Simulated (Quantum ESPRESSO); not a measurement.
# The crystal structure of Mg₃ZnO₄

Mg₃ZnO₄, cubic, space group Pm3̄m (No. 221), a = 4.230 Å. The picture shows the structure after relaxing cell and atoms with PBEsol in Quantum ESPRESSO.

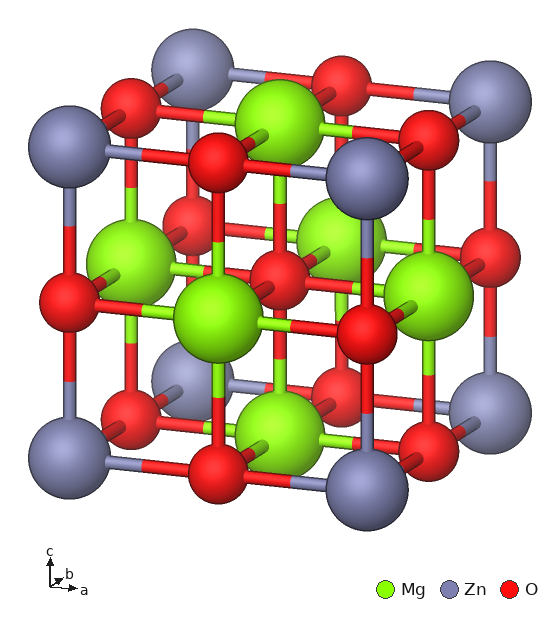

The picture shows more atoms than one cell owns: a corner is shared by eight cells, an edge by four and a face by two. That gives:

| element | place | drawn | share of each | atoms |
| --- | --- | --- | --- | --- |
| Mg | on a face | 6 | 1/2 | 3 |
| Zn | at a corner | 8 | 1/8 | 1 |
| O | on an edge | 12 | 1/4 | 3 |
| O | inside | 1 | 1 | 1 |

So the cell holds 3 Mg, 1 Zn and 4 O, which is one formula unit of Mg₃ZnO₄.

Its volume is 75.66 Å³ and the atoms in it weigh 202.29 u, so the density is 202.29 × 1.6605 / 75.66 = 4.44 g/cm³.

The structure was constructed for the calculation and doesn't come from an experiment.

The run (Quantum ESPRESSO's pw.x, cell relaxation, PBEsol, Mg3ZnO4, 8 atoms, k-mesh 6×6×6, cutoff 45 Ry) took 50 s on 8 MPI ranks of Arm Neoverse N1, shared host.

[This study's Quantum ESPRESSO runs used version 7.5.]
